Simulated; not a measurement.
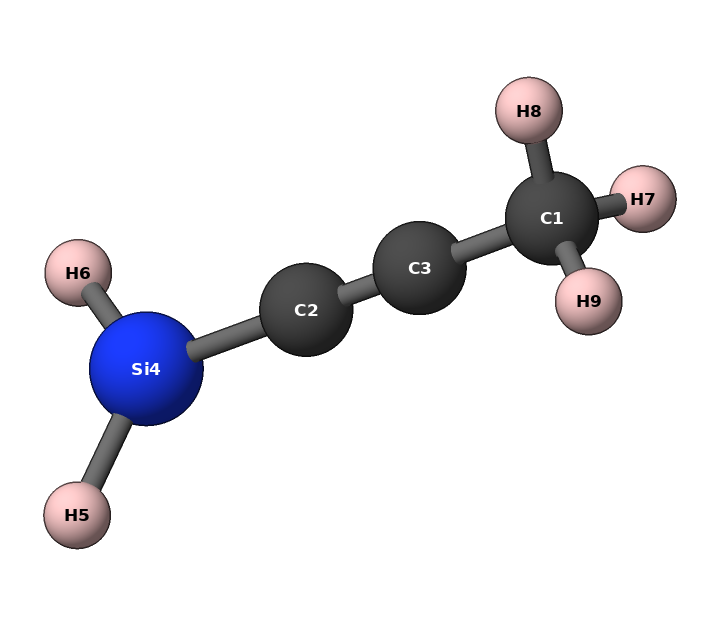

The questions are on Mulliken charges. The species has charge +1 and is a spin singlet. The computed structure is the end point of a PBE0-D4/def2-TZVP optimisation. No frequency run is at hand to confirm it as a minimum. Method: RKS PBE0-D4/def2-TZVP.

Give the Mulliken charges atom by atom.

| atom | value (e) |
| --- | --- |
| C1 | −0.42 |
| C2 | −0.05 |
| C3 | 0.02 |
| Si4 | 0.57 |
| H5 | 0.12 |
| H6 | 0.12 |
| H7 | 0.21 |
| H8 | 0.21 |
| H9 | 0.21 |

Mulliken values depend strongly on the basis set and can even reverse the polarity of a bond.

The PBE0-D4/def2-TZVP run behind this (9 atoms in its input) took 19 s (wall time) on 2 threads of Arm Neoverse V2. The host was shared, and the program was a development build.
